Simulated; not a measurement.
Geometry relaxation, with input and output: CHClFGeN

The run: geometry relaxation of CHClFGeN, SMILES N#[C][GeH]([F])[Cl]. Method and program: B3LYP/def2-SVP, RKS.

The geometry comes from this level: PBE0-D4/def2-TZVP. Figures and captions count atoms from 1; the log counts them from 0 in places.

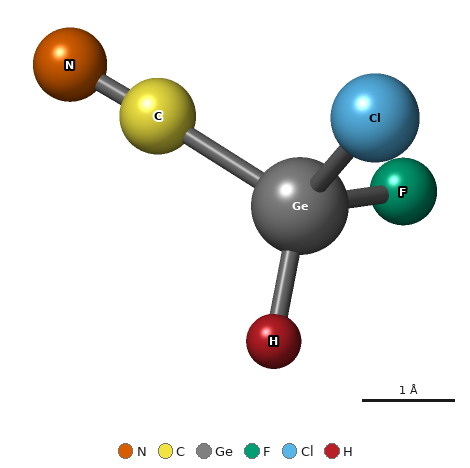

Fig. 1: The structure as given in the input (ball-and-stick view, seen at a tilt). Sticks mark near contacts. Bond lengths as drawn: Cl–Ge 2.11 Å, C–Ge 1.91 Å, C–N 1.15 Å, F–Ge 1.72 Å and Ge–H 1.52 Å.

## The input
```yaml
crystal:
  periodic: [false, false, false]
  atoms:
    - {symbol: N, position_ang: [-1.036900, -2.307000, 0.030700]}
    - {symbol: C, position_ang: [-0.544000, -1.267300, 0.040100]}
    - {symbol: Ge, position_ang: [0.237100, 0.477900, 0.107700]}
    - {symbol: F, position_ang: [1.896000, 0.253800, -0.276600]}
    - {symbol: Cl, position_ang: [-0.627600, 1.648100, -1.423900]}
    - {symbol: H, position_ang: [0.117300, 1.130400, 1.475800]}
basis:
  gaussian: {orbitals: def2-SVP}
hamiltonian: {xc: {name: B3LYP}}
relax: {}
```

Command:
```bash
dft run input.yaml --threads 1 --pin off --max-ram 3480MiB --events-out events.jsonl --progress --plain --runs-dir runs
```

## What the program printed
```
The last accepted step is kept in runs//last_step.txt (removed where the run ends without a failure and the disk answers)
Functional definition: B3LYP
  name "B3LYP"
  parameter a0 = 0.2
  parameter ax = 0.72
  parameter ac = 0.81
  exchange = (1 - a0 - ax)*slater_x + ax*b88_x + a0*exact_x
  correlation = (1 - ac)*vwn_rpa_c + ac*lyp_c
1022 factors; integrals over basis functions are off by at most 3.0e-4 eV
mean field evaluation 1: about -74283.1781 eV, gradient 5.3e1 eV
mean field evaluation 2: about -74267.5572 eV, gradient 1.0e2 eV
mean field evaluation 4: about -74288.5695 eV, gradient 7.0e0 eV
mean field evaluation 8: about -74288.6883 eV, gradient 5.6e-1 eV
mean field evaluation 16: about -74288.6889 eV, gradient 7.8e-5 eV
mean field -74288.68888485 eV, -2730.0589618365 hartree, gradient 7.8e-5 eV, S^2 0.000000; 0 other end points of the search recorded, 0 dependent functions left out
the calculation of the forces begins
reference -74288.68910049 eV, -2730.0589697610 hartree; 36, 36 occupied and 61, 61 virtual orbitals, 1022 factors
relax step   1: F+E_penalty+E_count = -74288.68888485 eV  Δ(F+E_penalty+E_count) = +0.000e0 eV  max|allowed force component| = 1.113e0 eV/Å  Δτ_max = 0.0000 Å  (28 SCF iters, accepted)
these checks for a lower state are left out or cut short: starts, cluster_reference, orbital_swaps, neighbouring_geometries, increment
1022 factors; integrals over basis functions are off by at most 3.1e-4 eV
mean field -74288.70640629 eV, -2730.0596057374 hartree, gradient 1.5e-5 eV, S^2 0.000000; 0 other end points of the search recorded, 0 dependent functions left out
the calculation of the forces begins
reference -74288.70662239 eV, -2730.0596136788 hartree; 36, 36 occupied and 61, 61 virtual orbitals, 1022 factors
relax step   2: F+E_penalty+E_count = -74288.70640629 eV  Δ(F+E_penalty+E_count) = -1.752e-2 eV  max|allowed force component| = 1.759e-1 eV/Å  Δτ_max = 0.0329 Å  (33 SCF iters, accepted)
these checks for a lower state are left out or cut short: starts, cluster_reference, orbital_swaps, neighbouring_geometries, increment
1022 factors; integrals over basis functions are off by at most 3.1e-4 eV
mean field -74288.70724177 eV, -2730.0596364409 hartree, gradient 1.5e-5 eV, S^2 0.000000; 0 other end points of the search recorded, 0 dependent functions left out
the calculation of the forces begins
reference -74288.70745790 eV, -2730.0596443833 hartree; 36, 36 occupied and 61, 61 virtual orbitals, 1022 factors
relax step   3: F+E_penalty+E_count = -74288.70724177 eV  Δ(F+E_penalty+E_count) = -8.355e-4 eV  max|allowed force component| = 4.100e-2 eV/Å  Δτ_max = 0.0092 Å  (33 SCF iters, accepted)
these checks for a lower state are left out or cut short: starts, cluster_reference, orbital_swaps, neighbouring_geometries, increment
1022 factors; integrals over basis functions are off by at most 3.1e-4 eV
mean field evaluation 32: about -74288.6779 eV, gradient 3.1e-1 eV
mean field -74288.70734756 eV, -2730.0596403283 hartree, gradient 1.5e-5 eV, S^2 0.000000; 0 other end points of the search recorded, 0 dependent functions left out
the calculation of the forces begins
reference -74288.70756366 eV, -2730.0596482700 hartree; 36, 36 occupied and 61, 61 virtual orbitals, 1022 factors
relax step   4: F+E_penalty+E_count = -74288.70734756 eV  Δ(F+E_penalty+E_count) = -1.058e-4 eV  max|allowed force component| = 8.830e-3 eV/Å  Δτ_max = 0.0036 Å  (26 SCF iters, accepted)
```

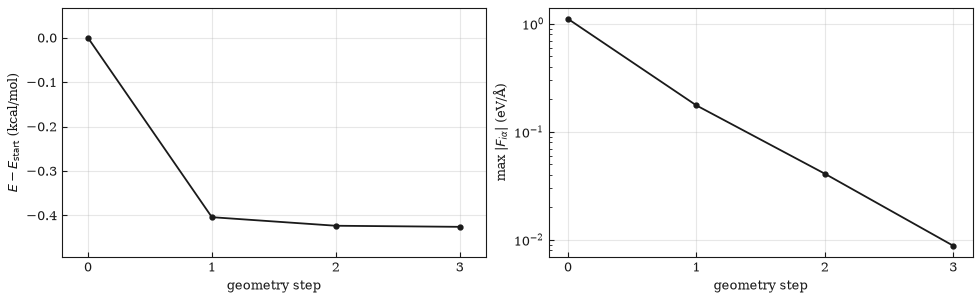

Fig. 2: Progress of the relaxation, step by step (the first geometry is step 0 here and step 1 in the log).

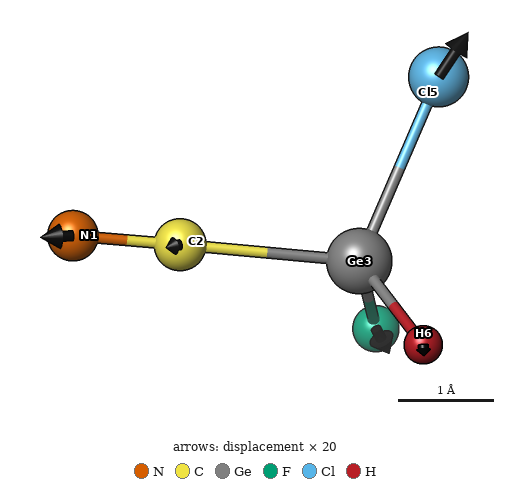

Fig. 3: The starting structure with the displacements as black arrows, magnified 20 times (ball-and-stick view, seen at a tilt). The two geometries are laid on each other by the best rigid fit. The atom that moves furthest after the best rigid fit is Cl5 (0.029 Å). By element the largest moves are Cl 0.029 Å, F 0.019 Å, N 0.018 Å, C 0.009 Å, H 0.007 Å, Ge 0.003 Å. Among the contacts that change: Ge3–Cl5 2.113 → 2.141 Å, Ge3–F4 1.718 → 1.731 Å, C2–Ge3 1.913 → 1.924 Å, N1–C2 1.151 → 1.160 Å. Over 3 geometry steps the energy falls by 0.43 kcal/mol. The largest force component goes from 1.1 to 0.0088 eV/Å. (Atoms are counted from 1 in the order of the input.)

```
1022 factors; integrals over basis functions are off by at most 3.1e-4 eV
mean field -74288.70734756 eV, -2730.0596403283 hartree, gradient 1.5e-5 eV, S^2 0.000000; 1 other end points of the search recorded, 0 dependent functions left out
the calculation of the forces begins
reference -74288.70756366 eV, -2730.0596482700 hartree; 36, 36 occupied and 61, 61 virtual orbitals, 1022 factors
Total energy: -74288.70756366 eV, -2730.0596482700 hartree
Atom 0 at    -1.044495    -2.323301     0.033533 Å, force     0.002760    -0.001747    -0.003555 eV/Å
Atom 1 at    -0.548345    -1.274414     0.043713 Å, force    -0.004047     0.001495     0.005279 eV/Å
Atom 2 at     0.239667     0.479094     0.107799 Å, force    -0.008830     0.005022    -0.003169 eV/Å
Atom 3 at     1.914082     0.256389    -0.272149 Å, force     0.005649    -0.000898    -0.000257 eV/Å
Atom 4 at    -0.638858     1.668313    -1.440830 Å, force     0.002148    -0.002819     0.002640 eV/Å
Atom 5 at     0.119850     1.129819     1.481733 Å, force     0.002319    -0.001053    -0.000937 eV/Å
Dipole moment:    -0.020967     0.501771     0.303792 e Å
```

## Trajectory as extended XYZ (Å, eV, eV/Å), 4 frames, from step=1 to step=4
```
6
Properties=species:S:1:pos:R:3:forces:R:3 step=1 energy=-74288.68888
N    -1.0369   -2.3070    0.0307   -0.5198  -1.1126  -0.0205
C    -0.5440   -1.2673    0.0401    0.4220   0.9145   0.0457
Ge    0.2371    0.4779    0.1077   -0.1349  -0.0811   0.3590
F     1.8960    0.2538   -0.2766    0.4643  -0.0561  -0.0756
Cl   -0.6276    1.6481   -1.4239   -0.2339   0.3154  -0.3927
H     0.1173    1.1304    1.4758    0.0024   0.0199   0.0840
6
Properties=species:S:1:pos:R:3:forces:R:3 step=2 energy=-74288.70641
N    -1.0424   -2.3218    0.0374    0.0473   0.0862  -0.0007
C    -0.5456   -1.2723    0.0439   -0.0838  -0.1369  -0.0179
Ge    0.2394    0.4798    0.1026   -0.1360   0.0469   0.0857
F     1.9097    0.2541   -0.2675    0.1759  -0.0131  -0.0623
Cl   -0.6398    1.6727   -1.4420    0.0052  -0.0033  -0.0074
H     0.1206    1.1235    1.4794   -0.0085   0.0202   0.0025
6
Properties=species:S:1:pos:R:3:forces:R:3 step=3 energy=-74288.70724
N    -1.0457   -2.3240    0.0333    0.0219   0.0383  -0.0041
C    -0.5484   -1.2752    0.0438   -0.0208  -0.0402   0.0102
Ge    0.2402    0.4779    0.1093   -0.0410   0.0283  -0.0139
F     1.9130    0.2589   -0.2745    0.0387  -0.0132   0.0036
Cl   -0.6365    1.6675   -1.4405   -0.0040  -0.0042   0.0063
H     0.1193    1.1308    1.4824    0.0051  -0.0090  -0.0021
6
Properties=species:S:1:pos:R:3:forces:R:3 step=4 energy=-74288.70735
N    -1.0445   -2.3233    0.0335    0.0028  -0.0017  -0.0036
C    -0.5483   -1.2744    0.0437   -0.0040   0.0015   0.0053
Ge    0.2397    0.4791    0.1078   -0.0088   0.0050  -0.0032
F     1.9141    0.2564   -0.2721    0.0056  -0.0009  -0.0003
Cl   -0.6389    1.6683   -1.4408    0.0021  -0.0028   0.0026
H     0.1198    1.1298    1.4817    0.0023  -0.0011  -0.0009
```

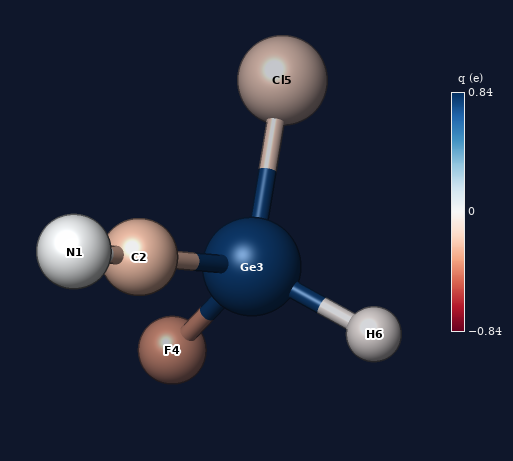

Fig. 4: Mulliken charges, as the colour of each atom (ball-and-stick view, seen at a tilt; atoms are numbered from 1 in the order of the input). By element: N +0.03, C −0.23, Ge +0.80, F −0.35, Cl −0.19 and H −0.05 e.

## Key numbers

| quantity | value |
| --- | --- |
| outcome | converged |
| total energy | −2730.059648 hartree |
| basis functions | 97 |
| largest force | 0.011 eV/Å |
| SCF solution under orbital rotations | stable |
| dipole moment | 2.82 D |
| hardware | 1 thread of Arm Neoverse V2, 24 GiB of memory available, shared host |
| wall time | 20 s |
| peak memory | 0.22 GiB |
